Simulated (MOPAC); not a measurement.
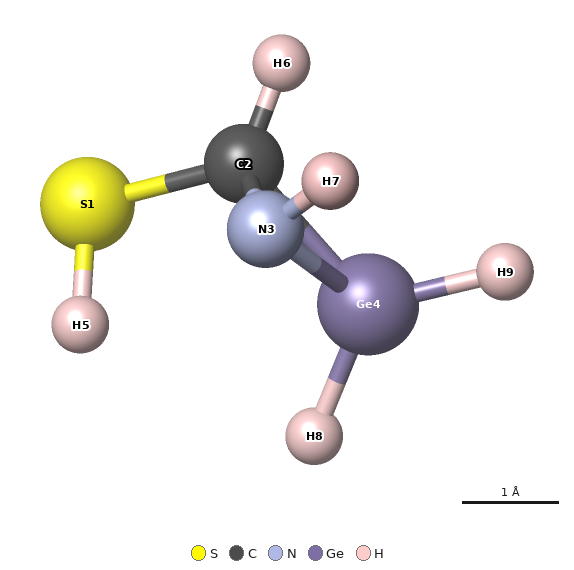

**Figure 1.** The structure as given in the input (ball-and-stick view, seen at a tilt; atoms are numbered from 1 in the order of the input). Sticks mark near contacts.

**CH5GeNS: energy and gradient calculation**

- system: CH5GeNS, SMILES S[CH]1[NH][GeH2]1
- method: MNDO, closed shell (MOPAC 23.2.5)

The geometry: force field.

**The input (ch5gens.mop)**
```
MNDO 1SCF BONDS DISP GRADIENTS AUX(PRECISION=6) THREADS=1
CH5GeNS

S -1.538600 1 -0.421700 1 1.462600 1
C -0.814200 1 0.327300 1 -0.038500 1
N 0.397500 1 0.951400 1 0.235900 1
Ge 0.720600 1 -0.704100 1 -0.706500 1
H -0.376800 1 -0.685000 1 2.092700 1
H -1.437900 1 0.880400 1 -0.785900 1
H 0.616300 1 1.712300 1 -0.446400 1
H 1.335500 1 -1.727600 1 0.249100 1
H 1.186100 1 -0.379300 1 -2.080000 1
```

Run as:
```bash
mopac ch5gens.mop
```

**The program's output**
```
MOPAC v23.2.5
MNDO CALCULATION RESULTS

 *  MNDO       - The MNDO Hamiltonian to be used
 *  1SCF       - DO 1 SCF AND THEN STOP
 *  THREADS=1  - MULTI-THREADING NOT USED
 *  AUX        - OUTPUT AUXILIARY INFORMATION
 *  GRADIENTS  - ALL GRADIENTS TO BE PRINTED
 *  DISP       - PRINT DISPERSION AND HYDROGEN BOND ENERGIES
 *  BONDS      - FINAL BOND-ORDER MATRIX TO BE PRINTED
MNDO 1SCF BONDS DISP GRADIENTS AUX(PRECISION=6) THREADS=1
 CH5GeNS

   ATOM   CHEMICAL          X               Y               Z
  NUMBER   SYMBOL      (ANGSTROMS)     (ANGSTROMS)     (ANGSTROMS)

     1       S         -1.53860000  *  -0.42170000  *   1.46260000  *
     2       C         -0.81420000  *   0.32730000  *  -0.03850000  *
     3       N          0.39750000  *   0.95140000  *   0.23590000  *
     4      Ge          0.72060000  *  -0.70410000  *  -0.70650000  *
     5       H         -0.37680000  *  -0.68500000  *   2.09270000  *
     6       H         -1.43790000  *   0.88040000  *  -0.78590000  *
     7       H          0.61630000  *   1.71230000  *  -0.44640000  *
     8       H          1.33550000  *  -1.72760000  *   0.24910000  *
     9       H          1.18610000  *  -0.37930000  *  -2.08000000  *

          CARTESIAN COORDINATES

    NO.       ATOM           X           Y           Z

     1         S         -1.5386     -0.4217      1.4626
     2         C         -0.8142      0.3273     -0.0385
     3         N          0.3975      0.9514      0.2359
     4        Ge          0.7206     -0.7041     -0.7065
     5         H         -0.3768     -0.6850      2.0927
     6         H         -1.4379      0.8804     -0.7859
     7         H          0.6163      1.7123     -0.4464
     8         H          1.3355     -1.7276      0.2491
     9         H          1.1861     -0.3793     -2.0800

           Empirical Formula: C H5 N S Ge  =     9 atoms

      MOLECULAR POINT GROUP   :   C1

      RHF CALCULATION, NO. OF DOUBLY OCCUPIED LEVELS = 12

 -------------------------------------------------------------------------------
 MNDO 1SCF BONDS DISP GRADIENTS AUX(PRECISION=6) THREADS=1
 CH5GeNS

     1SCF WAS SPECIFIED, SO BFGS WAS NOT USED
     SCF FIELD WAS ACHIEVED

                              MNDO CALCULATION

          FINAL HEAT OF FORMATION =         60.73302 KCAL/MOL =     254.10695 KJ/MOL

          TOTAL ENERGY            =     -16432.80272 KCAL/MOL = ELECTRONIC ENERGY + CORE-CORE REPULSION
          ENERGY OF ATOMS         =      16493.53574 KCAL/MOL
                              SUM =         60.73302 KCAL/MOL
          DISPERSION ENERGY       =          0.00000 KCAL/MOL
                              SUM =         60.73302 KCAL/MOL = FINAL HEAT OF FORMATION

          TOTAL ENERGY            =       -712.59377 EV
          ELECTRONIC ENERGY       =      -2118.25289 EV
          CORE-CORE REPULSION     =       1405.65912 EV
          COSMO AREA              =        125.67 SQUARE ANGSTROMS
          COSMO VOLUME            =        119.71 CUBIC ANGSTROMS

          GRADIENT NORM           =        156.57807          =       52.19269 PER ATOM
          IONIZATION POTENTIAL    =          8.536699 EV
          HOMO LUMO ENERGIES (EV) =         -8.537  0.407
          NO. OF FILLED LEVELS    =         12
          MOLECULAR WEIGHT        =        135.7072         POINT GROUP:  C1

          MOLECULAR DIMENSIONS (Angstroms)

            Atom       Atom       Distance
            H     9    S     1     4.46943
            H     8    H     6     3.85351
            H     7    S     1     1.91660

          SCF CALCULATIONS        =          1

          WALL-CLOCK TIME         =      0.012 SECONDS
          COMPUTATION TIME        =      0.012 SECONDS

          LARGEST ATOMIC GRADIENTS

          Atom     Label                     Cartesian Gradients           Cartesian Coordinates       |Gradient|
                                           X          Y          Z        X          Y          Z

             3       N                 -80.633    -35.718     28.125    0.39750    0.95140    0.23590     92.565
             2       C                  62.806     52.207    -13.081   -0.81420    0.32730   -0.03850     82.711
             1       S                 -40.646    -31.042     45.025   -1.53860   -0.42170    1.46260     68.139
             7       H                  13.652     11.585    -35.031    0.61630    1.71230   -0.44640     39.342
             6       H                  14.912     14.238    -25.000   -1.43790    0.88040   -0.78590     32.405
             5       H                  30.618     -5.100      6.338   -0.37680   -0.68500    2.09270     31.681
             4      Ge                  -1.037     -6.700    -22.996    0.72060   -0.70410   -0.70650     23.974
             8       H                   1.874     -5.650     14.385    1.33550   -1.72760    0.24910     15.568
             9       H                  -1.546      6.180      2.235    1.18610   -0.37930   -2.08000      6.751

       FINAL  POINT  AND  DERIVATIVES

   PARAMETER     ATOM    TYPE            VALUE        GRADIENT
      1          1  S    CARTESIAN X    -1.538600    -40.646163  KCAL/ANGSTROM
      2          1  S    CARTESIAN Y    -0.421700    -31.041980  KCAL/ANGSTROM
      3          1  S    CARTESIAN Z     1.462600     45.024617  KCAL/ANGSTROM
      4          2  C    CARTESIAN X    -0.814200     62.805556  KCAL/ANGSTROM
      5          2  C    CARTESIAN Y     0.327300     52.206654  KCAL/ANGSTROM
      6          2  C    CARTESIAN Z    -0.038500    -13.080603  KCAL/ANGSTROM
      7          3  N    CARTESIAN X     0.397500    -80.632546  KCAL/ANGSTROM
      8          3  N    CARTESIAN Y     0.951400    -35.717539  KCAL/ANGSTROM
      9          3  N    CARTESIAN Z     0.235900     28.124726  KCAL/ANGSTROM
     10          4 Ge    CARTESIAN X     0.720600     -1.036707  KCAL/ANGSTROM
     11          4 Ge    CARTESIAN Y    -0.704100     -6.700227  KCAL/ANGSTROM
     12          4 Ge    CARTESIAN Z    -0.706500    -22.995535  KCAL/ANGSTROM
     13          5  H    CARTESIAN X    -0.376800     30.618352  KCAL/ANGSTROM
     14          5  H    CARTESIAN Y    -0.685000     -5.100224  KCAL/ANGSTROM
     15          5  H    CARTESIAN Z     2.092700      6.338131  KCAL/ANGSTROM
     16          6  H    CARTESIAN X    -1.437900     14.911960  KCAL/ANGSTROM
     17          6  H    CARTESIAN Y     0.880400     14.237723  KCAL/ANGSTROM
     18          6  H    CARTESIAN Z    -0.785900    -24.999877  KCAL/ANGSTROM
     19          7  H    CARTESIAN X     0.616300     13.651875  KCAL/ANGSTROM
     20          7  H    CARTESIAN Y     1.712300     11.585498  KCAL/ANGSTROM
     21          7  H    CARTESIAN Z    -0.446400    -35.031347  KCAL/ANGSTROM
     22          8  H    CARTESIAN X     1.335500      1.873504  KCAL/ANGSTROM
     23          8  H    CARTESIAN Y    -1.727600     -5.649836  KCAL/ANGSTROM
     24          8  H    CARTESIAN Z     0.249100     14.385165  KCAL/ANGSTROM
     25          9  H    CARTESIAN X     1.186100     -1.545832  KCAL/ANGSTROM
     26          9  H    CARTESIAN Y    -0.379300      6.179930  KCAL/ANGSTROM
     27          9  H    CARTESIAN Z    -2.080000      2.234724  KCAL/ANGSTROM

   ATOM   CHEMICAL          X               Y               Z
  NUMBER   SYMBOL      (ANGSTROMS)     (ANGSTROMS)     (ANGSTROMS)

     1       S         -1.53860000  *  -0.42170000  *   1.46260000  *
     2       C         -0.81420000  *   0.32730000  *  -0.03850000  *
     3       N          0.39750000  *   0.95140000  *   0.23590000  *
     4      Ge          0.72060000  *  -0.70410000  *  -0.70650000  *
     5       H         -0.37680000  *  -0.68500000  *   2.09270000  *
     6       H         -1.43790000  *   0.88040000  *  -0.78590000  *
     7       H          0.61630000  *   1.71230000  *  -0.44640000  *
     8       H          1.33550000  *  -1.72760000  *   0.24910000  *
     9       H          1.18610000  *  -0.37930000  *  -2.08000000  *

                             CARTESIAN COORDINATES

   1    S       -1.538600000    -0.421700000     1.462600000
   2    C       -0.814200000     0.327300000    -0.038500000
   3    N        0.397500000     0.951400000     0.235900000
   4   Ge        0.720600000    -0.704100000    -0.706500000
   5    H       -0.376800000    -0.685000000     2.092700000
   6    H       -1.437900000     0.880400000    -0.785900000
   7    H        0.616300000     1.712300000    -0.446400000
   8    H        1.335500000    -1.727600000     0.249100000
   9    H        1.186100000    -0.379300000    -2.080000000

           Empirical Formula: C H5 N S Ge  =     9 atoms

      MOLECULAR POINT GROUP   :   C1

                  EIGENVALUES
 -37.05901 -24.57176 -20.20034 -17.21222 -15.71563 -14.29839 -13.29437 -13.01534
 -12.08969 -11.61333  -9.68172  -8.53670   0.40695   1.19922   1.52845   1.80609
   2.25550   2.43685   3.96491   4.83425   6.02716

              NET ATOMIC CHARGES AND DIPOLE CONTRIBUTIONS

  ATOM NO.   TYPE          CHARGE      No. of ELECS.   s-Pop       p-Pop
    1          S           0.065354        5.9346     1.85237     4.08227
    2          C          -0.337658        4.3377     1.30107     3.03659
    3          N          -0.485380        5.4854     1.71976     3.76562
    4         Ge           1.229580        2.7704     0.87033     1.90009
    5          H          -0.022355        1.0224     1.02235
    6          H           0.061258        0.9387     0.93874
    7          H           0.092843        0.9072     0.90716
    8          H          -0.291111        1.2911     1.29111
    9          H          -0.312531        1.3125     1.31253
 DIPOLE           X         Y         Z       TOTAL
 POINT-CHG.     0.411    -2.958    -2.082     3.641
 HYBRID         1.158     1.527    -0.912     2.123
 SUM            1.569    -1.431    -2.993     3.670

          ATOMIC ORBITAL ELECTRON POPULATIONS

     Atom    s        px        py        pz
    1  S   1.85237   1.13102   1.76769   1.18356
    2  C   1.30107   0.95217   1.10159   0.98283
    3  N   1.71976   1.15513   1.15913   1.45136
    4 Ge   0.87033   0.70176   0.62273   0.57560
    5  H   1.02235
    6  H   0.93874
    7  H   0.90716
    8  H   1.29111
    9  H   1.31253

          BONDING CONTRIBUTION OF EACH M.O.

  1.4288  1.2712  1.1776  1.9637  1.7220  1.8651  1.6840  1.7082  1.1869  1.3364
  0.4429  1.2986 -2.1588 -1.9288 -1.6655 -1.6246 -1.9565 -1.8199 -1.9563 -2.0360
 -1.9390

            (VALENCIES)   BOND ORDERS

     1  S     (2.019)     5  H 0.991     2  C 0.948     4 Ge 0.035     3  N 0.018     6  H 0.013     7  H 0.012

     2  C     (3.841)     3  N 1.061     6  H 0.953     1  S 0.948     4 Ge 0.854     8  H 0.010

     3  N     (2.907)     2  C 1.061     7  H 0.958     4 Ge 0.848     1  S 0.018

     4 Ge     (3.514)     8  H 0.879     9  H 0.873     2  C 0.854     3  N 0.848     1  S 0.035     6  H 0.013

     5  H     (1.000)     1  S 0.991

     6  H     (0.996)     2  C 0.953     1  S 0.013     4 Ge 0.013

     7  H     (0.991)     3  N 0.958     1  S 0.012

     8  H     (0.915)     4 Ge 0.879     9  H 0.014     2  C 0.010

     9  H     (0.902)     4 Ge 0.873     8  H 0.014

 *                    *
 * JOB ENDED NORMALLY *
 *                    *

 TOTAL JOB TIME:             0.02 SECONDS

 == MOPAC DONE ==
```

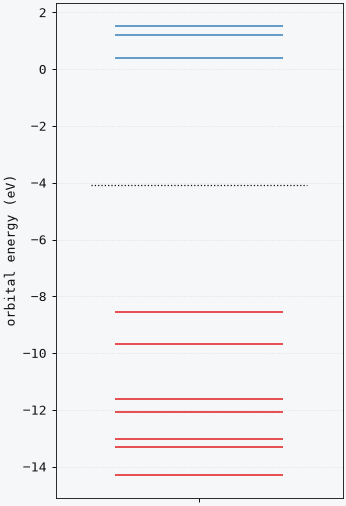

**Figure 2.** Orbital energies near the frontier; the dotted line parts filled from empty levels, and levels within 0.02 eV of each other stand side by side. Highest filled −8.54 eV, lowest empty 0.41 eV, 8.95 eV apart.

**Results in brief**

- outcome: converged
- total energy: −26.187338 hartree
- dispersion energy: 0.000000 hartree
- heat of formation: 60.73 kcal/mol
- basis functions: 21
- largest force: 4.014 eV/Å
- HOMO: −8.54 eV
- LUMO: 0.41 eV
- dipole moment: 3.67 D
- hardware: 1 thread of Arm Neoverse N1, 98 GiB of memory available, shared host
- peak memory: 0.12 GiB

**Notes**

MOPAC's energies along a path are heats of formation.
